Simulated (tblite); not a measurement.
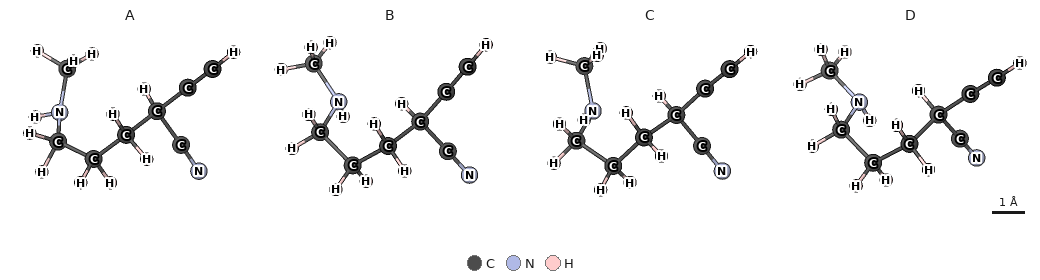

4 geometries from one relaxation of C8H12N2, in shuffled order. Style: ball-and-stick. Shown at a tilt.

Theory: GFN2-xTB geometry optimisation, gas phase (tblite 0.8.0). 

**Put them in the order of the run, from the start to the converged end.**

A, C, B, D. They are steps 0, 37, 85, 171, at +35.9 kcal/mol, +4.05 kcal/mol, +1.10 kcal/mol relative to the last. After 171 geometry steps the energy has fallen by 35.9 kcal/mol. The atom that moves furthest after the best rigid fit is an H atom (1.73 Å). By element the largest moves are H 1.73 Å, N 0.77 Å, C 0.70 Å. Near-neighbour distances that change, for instance: C–H 1.187 → 1.105 Å, C–C 1.449 → 1.529 Å, C–H 1.172 → 1.096 Å, C–N 1.389 → 1.454 Å. Bond angles that change, for instance: C–C–N 127.4° → 111.8°, C–C–C 126.5° → 113.6°, H–C–H 96.3° → 107.4°. Among other motions, groups turn about C–N by about 50°.

Timing: the GFN2-xTB geometry optimisation behind this (22 atoms in its input) took 1.2 s of wall time on one thread of Arm Neoverse V2, with a peak memory of 0.18 GiB. The host was shared with other jobs.
